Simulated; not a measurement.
## La on Zr(0001): change of the work function

Aim: the work function of Zr(0001) at several coverages of La (fcc site), and the dipole that each adsorbate carries.

Program: an electronic-structure code. Level of theory: plane-wave DFT, PBE, built-in PAW. Results are calculated unless marked as measured.

## (1) The starting structure

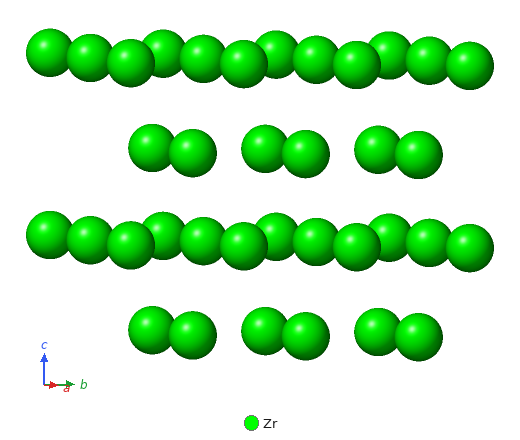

The cell as given, from the side, with the c axis up (zirconium green). 2×3×1 cells are drawn. Some periodic images of atoms are drawn too.

The cell holds 4 atoms: 4 Zr. Its edges and angles: a = 3.230 Å, b = 3.230 Å, c = 25.718 Å, α = 90.0°, β = 90.0°, γ = 60.0°. Vacuum lies along c.

As a file:

```cif
data_structure
_symmetry_space_group_name_H-M 'P 1'
_symmetry_Int_Tables_number 1
_cell_length_a 3.2300
_cell_length_b 3.2300
_cell_length_c 25.7181
_cell_angle_alpha 90.000
_cell_angle_beta 90.000
_cell_angle_gamma 60.000
_cell_volume 232.37
loop_
_atom_site_label
_atom_site_type_symbol
_atom_site_fract_x
_atom_site_fract_y
_atom_site_fract_z
_atom_site_occupancy
Zr1 Zr 0.66667 0.66667 0.34995 1
Zr2 Zr 0.00000 0.00000 0.44998 1
Zr3 Zr 0.66667 0.66667 0.55002 1
Zr4 Zr 0.00000 0.00000 0.65005 1
```

## (2) The clean slab

The bare slab comes first, as the zero from which every change is counted. The two lowest layers are held at bulk places and the upper ones relax. The dipole correction removes the false field that a one-sided slab makes across the periodic vacuum, so each face gets a flat vacuum level of its own.

Contents of input.yaml:

```yaml
crystal:
  lattice:
    - [3.23, 0.0, 0.0]
    - [1.615, 2.7972620542, 0.0]
    - [0.0, 0.0, 25.718085]
  atoms:
    - { symbol: Zr, position: [0.6666666667, 0.6666666667, 0.3499482951] }
    - { symbol: Zr, position: [0.0, 0.0, 0.449982765] }
    - { symbol: Zr, position: [0.6666666667, 0.6666666667, 0.550017235] }
    - { symbol: Zr, position: [0.0, 0.0, 0.6500517049] }
kpoints:
  mp_grid: { grid: [12, 12, 1] }
hamiltonian:
  xc: pbe
scf:
  occupations: { method: fermi_dirac, width: 0.1 }
  convergence: { dr2_threshold: 1.0e-08 }
efield:
  axis: 3
  dipole_correction: true
  ramp_position: 0.97
  ramp_width: 0.06
relax:
  f_tol: 0.02
  max_steps: 60
  constraints: [{ sites: [0, 1] }]
output:
  write_potential: true
  write_density: true
  volumetric_format: npy
```

Started as:

```sh
$ dft run input.yaml --threads 4 --pin off --max-ram 16384MiB --backend cpu --events-out ev --progress --plain --runs-dir out
```

Numbers of over 12 decimals in the logs are rounded to 6 here.

What it wrote:

```text
Engine: dft, aarch64-unknown-linux-gnu
Pseudopotentials: kind: paw
Pseudopotential: Zr, paw, valence charge 12, recommended cutoff 420 eV (normal), Zr.paw
Functional definition: PBE
  parameter kappa = 0.804
  parameter beta = 0.066725
  exchange = pbe_x(kappa = kappa, mu = beta*pi^2/3)
  correlation = pbe_c(beta = beta)
Crystal: 4 atoms, lattice volume = 232.367 Å³
Basis set: ecut = 420 eV, 4609 PW (Γ), exchange–correlation on 48×48×360 points (8 copies of the dense FFT grid, shifted against one another)
Bands: 29, of which v1, the nominal top of the filled ones, is band 24 counted from 1 (23 counted from 0)
Symmetry: 6 space group operations
k-points: 19 of 144 (time reversal used)
Non-local potential: Zr, projectors of the file, l = 0: 3, l = 1: 2, l = 2: 2, l = 3: 2
PAW form: soft (Blöchl's): semilocal exchange-correlation on the pseudo side does not see the compensation charge
PAW one-centre angular grid: Zr, 590 points (default); XC on 64 Gauss nodes
Initial density: superposition of atomic densities (neutral atoms: chi_scale 0, normalization atom), corrected by the library's trained network
Initial wavefunctions: pseudopotential atomic-orbital guess
Functional: x = pbe(κ = 0.804, μ = 0.219515), c = pbe(β = 0.066725)
SCF iter   1: F=—  HF=-16733.557492 eV  |F-HF|=—  |Δ(HF+E_count)|=         —  Δρ=4.44e-3  dr2=5.33e-1  ethr=1.77e-3  p=-0.000 e·Å  D=-3.08e-14 V/Å  ΔV_dip=0.00 eV  dr2_dipole=1.07e-7  V_vac-E_F(+/−)=4.13/4.13 eV  ⟨swp⟩=5.6  Hψ=5350  notcnv=0
efield: sawtooth ramp at fractional position 0.9700 (set: `efield.ramp_position`, or a place that a band, a saddle search or an elastic batch's reference lends), width 0.0600; the density the first Hamiltonian is built on has a dipole p = -0.000 e·Å; the dipole correction subtracts the counter field D = -3.08e-14 V/Å, which shifts the + side's vacuum level by +0.00 eV against the − side's; the planar-averaged density in the ramp window peaks in size at 2.6e-5 e/Å³
automatic band count: the SCF goes on with 34 bands, as 29 were too few: the levels above may hold too much charge
preconditioner: auto → LDOS  [metal: Δε(μ)=0.039 eV  Ē_g=3.166 eV  σ=0.100 eV  W_gap=0.10  n_scr=16 (ndim 8)  ℏωp=9.7 eV  f_vac=0.521  D(μ)=7.16/eV (n_scr^D=48)  β→1.0]
SCF iter   2: F=—  HF=-16733.547518 eV  |F-HF|=—  |Δ(HF+E_count)|=   9.97e-3  Δρ=1.07e-3  dr2=7.25e-3  ethr=1.11e-3  p=0.000 e·Å  D=1.44e-5 V/Å  ΔV_dip=-0.00 eV  dr2_dipole=5.05e-9  V_vac-E_F(+/−)=4.15/4.15 eV  ⟨swp⟩=1.6  Hψ=814  notcnv=0
SCF iter   3: F=—  HF=-16733.548011 eV  |F-HF|=—  |Δ(HF+E_count)|=   4.93e-4  Δρ=4.15e-4  dr2=2.47e-3  ethr=1.51e-5  p=0.000 e·Å  D=3.77e-6 V/Å  ΔV_dip=-0.00 eV  dr2_dipole=2.22e-8  V_vac-E_F(+/−)=4.17/4.17 eV  ⟨swp⟩=2.7  Hψ=1033  notcnv=0
SCF iter   4: F=—  HF=-16733.548012 eV  |F-HF|=—  |Δ(HF+E_count)|=   1.52e-6  Δρ=1.52e-4  dr2=1.70e-4  ethr=5.15e-6  p=0.000 e·Å  D=2.33e-6 V/Å  ΔV_dip=-0.00 eV  dr2_dipole=5.95e-9  V_vac-E_F(+/−)=4.17/4.17 eV  ⟨swp⟩=1.5  Hψ=817  notcnv=0
SCF iter   5: F=—  HF=-16733.548028 eV  |F-HF|=—  |Δ(HF+E_count)|=   1.60e-5  Δρ=4.96e-5  dr2=8.65e-6  ethr=3.55e-7  p=0.000 e·Å  D=5.99e-7 V/Å  ΔV_dip=-0.00 eV  dr2_dipole=1.25e-10  V_vac-E_F(+/−)=4.18/4.18 eV  ⟨swp⟩=2.2  Hψ=881  notcnv=0
SCF iter   6: F=—  HF=-16733.547888 eV  |F-HF|=—  |Δ(HF+E_count)|=   1.41e-4  Δρ=1.68e-5  dr2=1.31e-6  ethr=1.80e-8  p=0.000 e·Å  D=4.17e-7 V/Å  ΔV_dip=-0.00 eV  dr2_dipole=6.41e-11  V_vac-E_F(+/−)=4.18/4.18 eV  ⟨swp⟩=2.1  Hψ=956  notcnv=0
SCF iter   7: F=—  HF=-16733.547888 eV  |F-HF|=—  |Δ(HF+E_count)|=   6.91e-7  Δρ=5.91e-6  dr2=1.27e-7  ethr=2.73e-9  p=0.000 e·Å  D=1.54e-7 V/Å  ΔV_dip=-0.00 eV  dr2_dipole=2.77e-11  V_vac-E_F(+/−)=4.18/4.18 eV  ⟨swp⟩=2.0  Hψ=906  notcnv=0
SCF iter   8: F=-16733.547888 eV  HF=-16733.547888 eV  |F-HF|=4.81e-8  |Δ(HF+E_count)|=   6.78e-8  Δρ=1.61e-6  dr2=6.81e-9  ethr=2.08e-11  p=0.000 e·Å  D=8.39e-8 V/Å  ΔV_dip=-0.00 eV  dr2_dipole=3.85e-12  V_vac-E_F(+/−)=4.18/4.18 eV  ⟨swp⟩=7.9  Hψ=4633  notcnv=0
SCF 1 converged in 8 iterations: F = -16733.547888 eV  dr2 = 6.81e-9
  greatest PAW one-centre occupation: 0.996 electrons in one spin orbital (limit 2), on the Zr atom at site 0 (counted from 0), in its partial waves of l = 0
relax step   1: F+E_penalty+E_count = -16733.54788850 eV  Δ(F+E_penalty+E_count) = +0.000e0 eV  max|allowed force component| = 6.086e-1 eV/Å  Δτ_max = 0.0000 Å  (8 SCF iters, accepted)
Bands: 34, of which v1, the nominal top of the filled ones, is band 24 counted from 1 (23 counted from 0)
Initial density: handed on by an earlier stage of this run
Initial wavefunctions: those handed on with the density
SCF iter   1: F=—  HF=-16733.682250 eV  |F-HF|=—  |Δ(HF+E_count)|=         —  Δρ=8.16e-3  dr2=2.95e0  ethr=3.10e-3  p=0.000 e·Å  D=2.63e-8 V/Å  ΔV_dip=-0.00 eV  dr2_dipole=4.96e-1  V_vac-E_F(+/−)=4.17/4.17 eV  ⟨swp⟩=3.9  Hψ=1617  notcnv=1
efield: sawtooth ramp at fractional position 0.9700 (set: `efield.ramp_position`, or a place that a band, a saddle search or an elastic batch's reference lends), width 0.0600; the density the first Hamiltonian is built on has a dipole p = 0.000 e·Å; the dipole correction subtracts the counter field D = 2.63e-8 V/Å, which shifts the + side's vacuum level by -0.00 eV against the − side's; the planar-averaged density in the ramp window peaks in size at 6.6e-7 e/Å³
preconditioner: auto → LDOS  [metal: Δε(μ)=0.013 eV  Ē_g=3.209 eV  σ=0.100 eV  W_gap=0.03  n_scr=16 (ndim 8)  ℏωp=9.7 eV  f_vac=0.523  D(μ)=6.61/eV (n_scr^D=36)  β→1.0]
SCF iter   2: F=—  HF=-16733.583618 eV  |F-HF|=—  |Δ(HF+E_count)|=   9.86e-2  Δρ=3.85e-3  dr2=1.51e-1  ethr=3.10e-3  p=0.006 e·Å  D=4.52e-3 V/Å  ΔV_dip=-0.12 eV  dr2_dipole=7.53e-3  V_vac-E_F(+/−)=4.08/4.19 eV  ⟨swp⟩=2.1  Hψ=1007  notcnv=0
SCF iter   3: F=—  HF=-16733.575182 eV  |F-HF|=—  |Δ(HF+E_count)|=   8.44e-3  Δρ=1.72e-3  dr2=3.30e-2  ethr=3.14e-4  p=0.002 e·Å  D=1.91e-3 V/Å  ΔV_dip=-0.05 eV  dr2_dipole=1.60e-3  V_vac-E_F(+/−)=4.14/4.19 eV  ⟨swp⟩=2.1  Hψ=1085  notcnv=0
SCF iter   4: F=—  HF=-16733.570450 eV  |F-HF|=—  |Δ(HF+E_count)|=   4.73e-3  Δρ=3.20e-4  dr2=1.62e-3  ethr=6.87e-5  p=0.003 e·Å  D=2.32e-3 V/Å  ΔV_dip=-0.06 eV  dr2_dipole=6.30e-4  V_vac-E_F(+/−)=4.12/4.18 eV  ⟨swp⟩=2.2  Hψ=884  notcnv=0
SCF iter   5: F=—  HF=-16733.570491 eV  |F-HF|=—  |Δ(HF+E_count)|=   4.15e-5  Δρ=8.70e-5  dr2=4.19e-5  ethr=3.38e-6  p=0.003 e·Å  D=2.22e-3 V/Å  ΔV_dip=-0.06 eV  dr2_dipole=8.73e-12  V_vac-E_F(+/−)=4.13/4.18 eV  ⟨swp⟩=1.8  Hψ=842  notcnv=0
[...]
SCF iter   2: F=—  HF=-16733.588226 eV  |F-HF|=—  |Δ(HF+E_count)|=   1.75e-2  Δρ=1.52e-3  dr2=1.85e-2  ethr=1.00e-3  p=0.000 e·Å  D=1.96e-4 V/Å  ΔV_dip=-0.01 eV  dr2_dipole=1.41e-3  V_vac-E_F(+/−)=4.18/4.18 eV  ⟨swp⟩=2.1  Hψ=746  notcnv=0
SCF iter   3: F=—  HF=-16733.587671 eV  |F-HF|=—  |Δ(HF+E_count)|=   5.55e-4  Δρ=9.07e-4  dr2=7.70e-3  ethr=3.86e-5  p=0.002 e·Å  D=1.21e-3 V/Å  ΔV_dip=-0.03 eV  dr2_dipole=1.55e-4  V_vac-E_F(+/−)=4.15/4.18 eV  ⟨swp⟩=2.0  Hψ=1095  notcnv=0
SCF iter   4: F=—  HF=-16733.586446 eV  |F-HF|=—  |Δ(HF+E_count)|=   1.23e-3  Δρ=2.74e-4  dr2=8.39e-4  ethr=1.60e-5  p=0.001 e·Å  D=8.17e-4 V/Å  ΔV_dip=-0.02 eV  dr2_dipole=2.72e-5  V_vac-E_F(+/−)=4.16/4.18 eV  ⟨swp⟩=2.4  Hψ=905  notcnv=0
SCF iter   5: F=—  HF=-16733.586352 eV  |F-HF|=—  |Δ(HF+E_count)|=   9.43e-5  Δρ=8.20e-5  dr2=6.18e-5  ethr=1.75e-6  p=0.001 e·Å  D=5.20e-4 V/Å  ΔV_dip=-0.01 eV  dr2_dipole=1.67e-7  V_vac-E_F(+/−)=4.17/4.18 eV  ⟨swp⟩=2.2  Hψ=858  notcnv=0
SCF iter   6: F=—  HF=-16733.586339 eV  |F-HF|=—  |Δ(HF+E_count)|=   1.30e-5  Δρ=1.74e-5  dr2=2.75e-6  ethr=1.29e-7  p=0.001 e·Å  D=4.48e-4 V/Å  ΔV_dip=-0.01 eV  dr2_dipole=4.52e-8  V_vac-E_F(+/−)=4.17/4.18 eV  ⟨swp⟩=2.4  Hψ=943  notcnv=0
SCF iter   7: F=—  HF=-16733.586204 eV  |F-HF|=—  |Δ(HF+E_count)|=   1.35e-4  Δρ=3.61e-6  dr2=7.09e-8  ethr=5.73e-9  p=0.001 e·Å  D=4.12e-4 V/Å  ΔV_dip=-0.01 eV  dr2_dipole=1.38e-8  V_vac-E_F(+/−)=4.17/4.18 eV  ⟨swp⟩=2.2  Hψ=939  notcnv=0
SCF iter   8: F=-16733.586204 eV  HF=-16733.586204 eV  |F-HF|=4.09e-9  |Δ(HF+E_count)|=   3.16e-8  Δρ=1.22e-6  dr2=9.28e-9  ethr=2.08e-11  p=0.001 e·Å  D=4.07e-4 V/Å  ΔV_dip=-0.01 eV  dr2_dipole=1.17e-9  V_vac-E_F(+/−)=4.17/4.18 eV  ⟨swp⟩=9.7  Hψ=4356  notcnv=0
SCF 3 converged in 8 iterations: F = -16733.586204 eV  dr2 = 9.28e-9
relax step   3: F+E_penalty+E_count = -16733.58620364 eV  Δ(F+E_penalty+E_count) = -1.585e-2 eV  max|allowed force component| = 5.321e-2 eV/Å  Δτ_max = 0.0631 Å  (8 SCF iters, accepted)
SCF iter   1: F=—  HF=-16733.587053 eV  |F-HF|=—  |Δ(HF+E_count)|=         —  Δρ=4.83e-4  dr2=5.16e-3  ethr=3.16e-4  p=0.001 e·Å  D=4.07e-4 V/Å  ΔV_dip=-0.01 eV  dr2_dipole=1.05e-5  V_vac-E_F(+/−)=4.17/4.18 eV  ⟨swp⟩=2.0  Hψ=1029  notcnv=0
efield: sawtooth ramp at fractional position 0.9700 (set: `efield.ramp_position`, or a place that a band, a saddle search or an elastic batch's reference lends), width 0.0600; the density the first Hamiltonian is built on has a dipole p = 0.001 e·Å; the dipole correction subtracts the counter field D = 4.07e-4 V/Å, which shifts the + side's vacuum level by -0.01 eV against the − side's; the planar-averaged density in the ramp window peaks in size at 5.7e-7 e/Å³
preconditioner: auto → LDOS  [metal: Δε(μ)=0.004 eV  Ē_g=3.183 eV  σ=0.100 eV  W_gap=0.01  n_scr=16 (ndim 8)  ℏωp=9.7 eV  f_vac=0.522  D(μ)=6.82/eV (n_scr^D=48)  β→1.0]
SCF iter   2: F=—  HF=-16733.586760 eV  |F-HF|=—  |Δ(HF+E_count)|=   2.92e-4  Δρ=2.72e-4  dr2=1.00e-3  ethr=1.08e-5  p=0.001 e·Å  D=9.51e-4 V/Å  ΔV_dip=-0.02 eV  dr2_dipole=2.26e-5  V_vac-E_F(+/−)=4.15/4.18 eV  ⟨swp⟩=2.1  Hψ=911  notcnv=0
SCF iter   3: F=—  HF=-16733.586702 eV  |F-HF|=—  |Δ(HF+E_count)|=   5.86e-5  Δρ=8.73e-5  dr2=6.36e-5  ethr=2.09e-6  p=0.001 e·Å  D=6.71e-4 V/Å  ΔV_dip=-0.02 eV  dr2_dipole=7.28e-7  V_vac-E_F(+/−)=4.16/4.18 eV  ⟨swp⟩=2.1  Hψ=839  notcnv=0
SCF iter   4: F=—  HF=-16733.586682 eV  |F-HF|=—  |Δ(HF+E_count)|=   1.96e-5  Δρ=2.43e-5  dr2=2.38e-6  ethr=1.32e-7  p=0.001 e·Å  D=6.62e-4 V/Å  ΔV_dip=-0.02 eV  dr2_dipole=5.94e-9  V_vac-E_F(+/−)=4.16/4.18 eV  ⟨swp⟩=2.1  Hψ=1056  notcnv=0
SCF iter   5: F=—  HF=-16733.586552 eV  |F-HF|=—  |Δ(HF+E_count)|=   1.30e-4  Δρ=6.36e-6  dr2=2.66e-7  ethr=4.97e-9  p=0.001 e·Å  D=6.28e-4 V/Å  ΔV_dip=-0.02 eV  dr2_dipole=1.02e-11  V_vac-E_F(+/−)=4.16/4.18 eV  ⟨swp⟩=2.1  Hψ=870  notcnv=0
SCF iter   6: F=—  HF=-16733.586552 eV  |F-HF|=—  |Δ(HF+E_count)|=   9.85e-8  Δρ=2.51e-6  dr2=6.71e-8  ethr=5.53e-10  p=0.001 e·Å  D=6.03e-4 V/Å  ΔV_dip=-0.02 eV  dr2_dipole=4.48e-9  V_vac-E_F(+/−)=4.16/4.18 eV  ⟨swp⟩=2.4  Hψ=942  notcnv=0
SCF iter   7: F=-16733.586552 eV  HF=-16733.586552 eV  |F-HF|=1.46e-9  |Δ(HF+E_count)|=   6.63e-9  Δρ=9.70e-7  dr2=6.97e-9  ethr=2.08e-11  p=0.001 e·Å  D=5.86e-4 V/Å  ΔV_dip=-0.02 eV  dr2_dipole=4.64e-10  V_vac-E_F(+/−)=4.16/4.18 eV  ⟨swp⟩=6.9  Hψ=4304  notcnv=0
SCF 4 converged in 7 iterations: F = -16733.586552 eV  dr2 = 6.97e-9
relax step   4: F+E_penalty+E_count = -16733.58655243 eV  Δ(F+E_penalty+E_count) = -3.488e-4 eV  max|allowed force component| = 8.148e-3 eV/Å  Δτ_max = 0.0117 Å  (7 SCF iters, accepted)
NSCF: frozen V_eff on 19 k-points
the band table was solved once a step of the walk had ended and its energy, with any forces and stress, was formed, with the checks that follow a solve (2926 applications of the Hamiltonian). They found nothing against the state; the energy, forces and stress were not computed again (output.eigenvalues in the input reference)
WARN: The input density's exchange-correlation potential varies sharply where the density is thin. Do not read a vacuum level from v_tot or v_xc, or from such a field of the output density. On a cell that repeats whose density bears no net charge and no dipole along the vacuum's axis use v_es (v_loc + v_h of the components); under efield.dipole_correction with no amplitude use v_es + v_field, which holds any external [...]
SCF converged after 7 iterations
Free energy (F): -16733.586552 eV
Harris-Foulkes:  -16733.586552 eV  (|F-HF|=1.46e-9)
Internal energy: -16733.365929 eV  (E = F + TS)
E sigma→0 (E₀):  -16733.476241 eV
Entropy (-TS):   -0.220623 eV (-55.156 meV/atom)
Fermi energy:    3.221640 eV
Dipole field:    D = 0.000559 V/Å  (p = 0.000718 e·Å, saw-weighted, corrected)
Work function:   Φ+ = 4.1653 eV   Φ− = 4.1797 eV
Levels:          The Fermi level and band energies are counted from a zero that moves with the ramp; work functions are not
--- Per-component energies (eV) ---
  E_band       = -903.791514
  E_kinetic    = 1326.002279
  E_local      = -39066.160198  (includes V_loc(G=0)·N_el)
  E_nonlocal   = 323.579393
  E_hartree    = 18796.930185
  E_xc         = -642.831300
  E_vxc        = -758.598660  (∫ρ·V_xc dr)
  E_paw        = -11816.668412  (= ΣΔE_a)
  E_vpaw       = -322.475559  (= ΣTr[D̂ρ^β])
  E_aug_tail   = 0.000098  (compensation charges beyond the density's cutoff)
  E_efield     = 0.000000  (sawtooth field / dipole correction)
  E_vefield    = -0.000443  (∫n·V_field dr)
  E_ewald      = 14345.782025
  E_smearing   = -0.220623  (= −TS)
  E_closure    = 0.000000  (closes the sum)
  Σ components = -16733.586552   (vs F -16733.586552, Δ=0.00e0)
--- Forces (eV/Å), atoms counted from 1 ---
  atom   1  Zr     0.00000000    -0.00000000     0.45026778
  atom   2  Zr    -0.00000000     0.00000000    -0.44766616
  atom   3  Zr     0.00000000    -0.00000000    -0.00814794
  atom   4  Zr     0.00000000     0.00000000     0.00554617
  max |Σ_I F_I| component: 1.43e-7 eV/Å
--- Band table (eV; the first three rows and the last of 19) ---
  k-point 0: bands = [... 20 lower, 2.9732, 3.2750, 3.7893, 3.8564, 3.9939, 3.9939, 4.0865, 4.0865, ... 6 higher]
  k-point 1: bands = [... 20 lower, 2.8778, 3.2564, 3.5627, 3.6203, 3.8534, 3.9788, 4.1411, 4.2093, ... 6 higher]
  k-point 2: bands = [... 20 lower, 2.5727, 2.9194, 3.0801, 3.3553, 3.5026, 3.6525, 4.0458, 4.2786, ... 6 higher]
  k-point 18: bands = [... 20 lower, 2.1808, 2.4031, 2.4729, 3.2680, 3.2803, 3.3333, 3.3858, 3.4952, ... 6 higher]
--- Relaxed structure (4 steps of the walk, 4 accepted, 0 SCFs on fresh bases) ---
  F+E_penalty+E_count = -16733.58655243 eV   max|allowed force component| = 8.148e-3 eV/Å
  atoms:
    - { symbol: Zr, position: [0.666667, 0.666667, 0.3499482951] }
    - { symbol: Zr, position: [0.0, 0.0, 0.449982765] }
    - { symbol: Zr, position: [0.666667, 0.666667, 0.553889] }
    - { symbol: Zr, position: [-1.312544850788687e-18, -4.428137159959304e-19, 0.648750] }
```

The job ended after 13 s (4 threads of Arm Neoverse V1, shared host; peak memory 0.57 GiB; 49 s of CPU time).

Step by step:

```
step  energy less that of the first step (eV)  largest force component (eV/Å)
   1                                   0.0000                          0.6086
   2                                  -0.0225                          0.4689
   3                                  -0.0383                          0.0532
   4                                  -0.0387                          0.0081
```

Forces are held to the 6 operations that the run works with; a distortion that breaks them can't arise in this run.

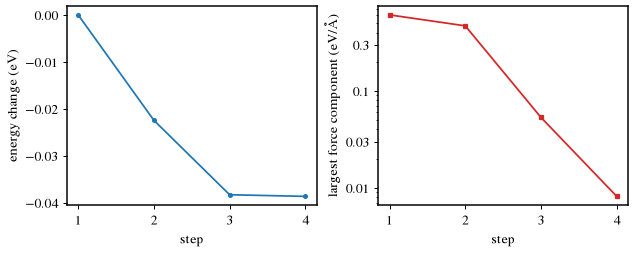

Energy and largest force along the relaxation.

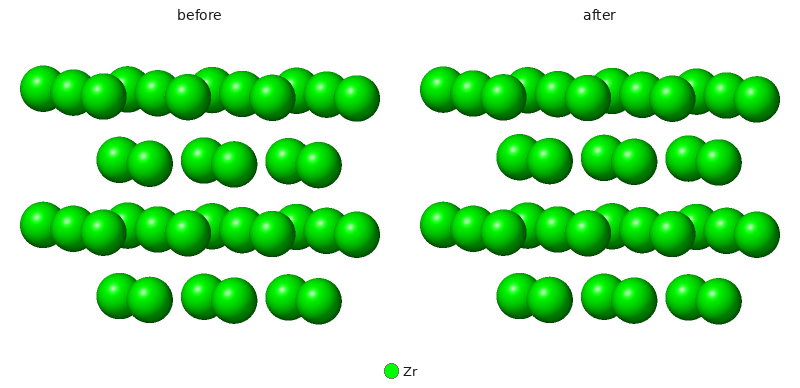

The structure before and after the relaxation, drawn at the same scale.

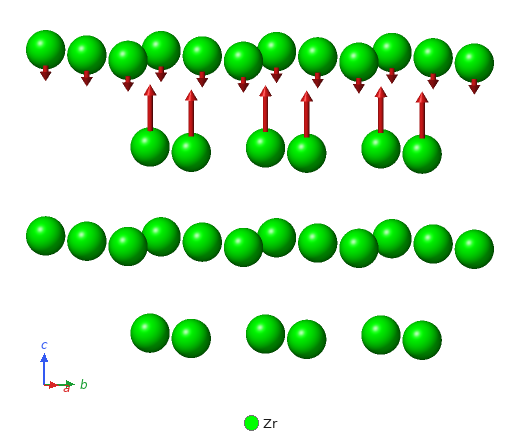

Displacements in the relaxation, exaggerated; the longest in the cell stands for 0.10 Å. 2×3×1 cells are drawn. Some periodic images of atoms are drawn too.

The atoms that moved most (Å):

```
atom     dx     dy      dz  length
 Zr3  0.000  0.000   0.100   0.100
 Zr4  0.000  0.000  -0.033   0.033
```

This step gave:

```
energy at zero smearing   : -16733.4762 eV
work function, upper face : 4.165 eV
dipole along the normal   : 7.18e-4 e·Å
```

Running mean over 2.573 Å of the planar mean; the ramp of the sawtooth is left out. The electron's electrostatic potential energy less the Fermi level by z:

```
z (Å)  electron's electrostatic potential energy less the Fermi level (eV)
    4                                                                 4.18
    6                                                                 3.92
    8                                                                -5.14
   10                                                                -8.32
   12                                                                -8.16
   14                                                                -8.25
   16                                                                -9.04
   18                                                                -2.56
   20                                                                 4.03
   22                                                                 4.16
```

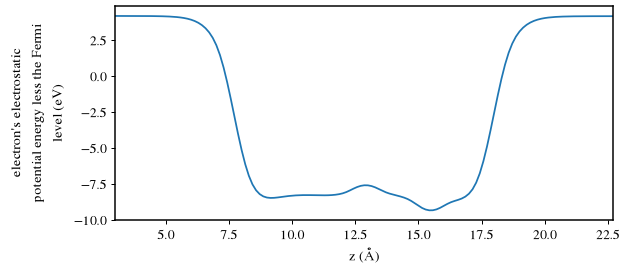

Electron's electrostatic potential energy less the Fermi level against z.

The relaxation took 4 steps and lowered the energy by 0.039 eV; the largest force on the free atoms ends at 0.0081 eV/Å.

The work function of the upper face is 4.17 eV.

(Part 1 of 3 ends here.)

[Logs are printed without paths, hosts, clocks, repeated set-up lines and the standing remarks that a program may print on its own settings, such as how far it seeks lower states.]

[Hosts, paths, dates, database ids (printed as entryN), source tags and the programs' standing remarks are cut or masked in the printed files.]

[Maps of the electrostatic potential energy from the program leave out the sawtooth potential of an applied field or a dipole correction, so their vacuum need not be flat; planar profiles and work functions include it.]
